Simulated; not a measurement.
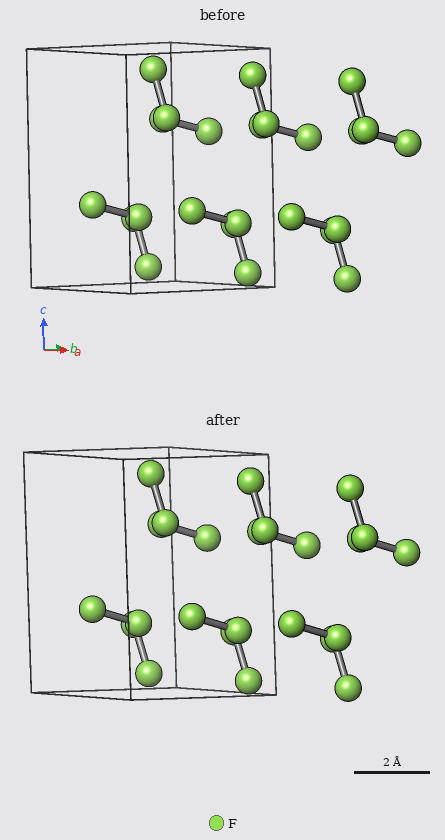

The structure of a crystal of F (a generated structure, set up in P-1) before (top) and after (bottom) a relaxation, at one scale.

The picture is a ball-and-stick view of the cell of the calculation, repeated 3 × 1 × 1 with one cell outlined, seen from a free direction.

The calculation used DFT PBE+D3(BJ), scalar-relativistic, plane waves, PAW; settings changed.

The input:
```yaml
crystal:
  lattice:
    - [3.5045556579, 0.0, 0.0]
    - [-0.2611987228, 6.2545952907, 0.0]
    - [-0.1707955677, -0.1754620473, 6.4017663416]
  atoms:
    - { symbol: F, position: [0.395363, 0.164624, 0.352462] }
    - { symbol: F, position: [0.946381, 0.764731, 0.268085] }
    - { symbol: F, position: [0.897247, 0.257213, 0.930339] }
    - { symbol: F, position: [0.430843, 0.639033, 0.700098] }
    - { symbol: F, position: [0.569157, 0.360967, 0.299902] }
    - { symbol: F, position: [0.102753, 0.742787, 0.069661] }
    - { symbol: F, position: [0.053619, 0.235269, 0.731915] }
    - { symbol: F, position: [0.604637, 0.835376, 0.647538] }
basis:
  ecutwfc: 420
  precision: f64
kpoints:
  mp_grid: { grid: [6, 4, 4] }
hamiltonian:
  xc: pbe
  dispersion: d3bj
scf:
  occupations: { method: gaussian, width: 0.02 }
  eigensolver: { kind: davidson }
output:
  forces: true
  eigenvalues: true
  stress: true
relax:
  adjacent_minimum: "off"
  f_tol: 0.01
  max_steps: 30
  cell: { stress_tol: 0.1, fix: [volume] }
```

Launched with:
```bash
dft run input.yaml --threads 4 --pin off --max-ram 8192MiB --backend cpu --events-out ev --progress --plain --runs-dir out
```

What changed between the two?

The energy falls by 1.7 meV per atom in 6 accepted moves (7 points after the start). Largest force component: 0.46 eV/Å at the start, 0.0071 eV/Å at the end. The pressure goes from 1.22 to 0.09 GPa. The SCF was repeated once at an unchanged geometry on a basis and grid sized afresh for the cell, which shifted the energy by 0.5 meV per atom at most. The largest moves relative to the cell, 0.028 Å, are those of F1 and F8. F1 goes roughly along [3 0 2]. The drawn cell changes at constant volume: a 3.505 → 3.489 Å (−0.5 %), b 6.260 → 6.244 Å (−0.3 %), c 6.406 → 6.456 Å (+0.8 %), α 91.5° → 92.2°, β 91.5° → 92.7°, γ 92.4° → 91.5°. Some distances before and after: F1–F5 1.402 → 1.417 Å. The space group stays P-1 (No. 2). The run took 32 s on 4 threads of Arm Neoverse V2, with other jobs on the host, peak memory 0.5 GiB.
